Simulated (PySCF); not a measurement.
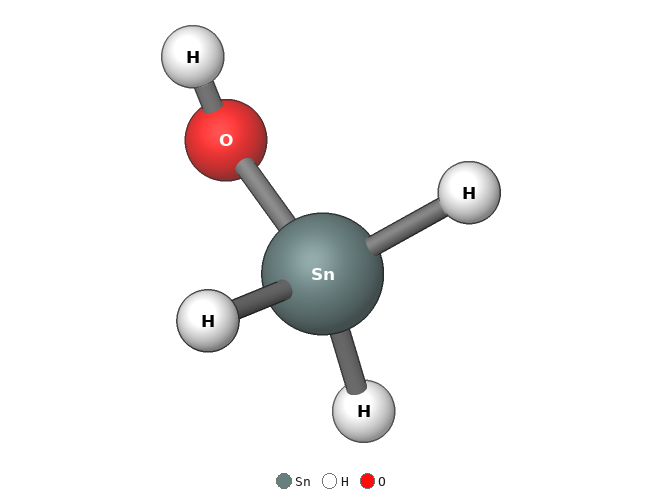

A ball-and-stick model of a molecule. Every bond is drawn as one stick, whatever its order.

The computed structure is the end point of a PBE0-D4/def2-TZVP optimisation. No frequency run is at hand to confirm it as a minimum.

### What is the molecular formula?

H4OSn, 6 atoms: 4 hydrogen, 1 oxygen and 1 tin.

### How many bonds of each kind are drawn?

3 Sn–H, 1 O–Sn, 1 O–H. Sticks follow a distance rule.

Run time: the PBE0-D4/def2-TZVP relaxation behind this (6 atoms in its input) took 23 s (wall time) on 4 threads of Intel Xeon at 2.5 GHz. The host was shared with other jobs, which can slow a run.
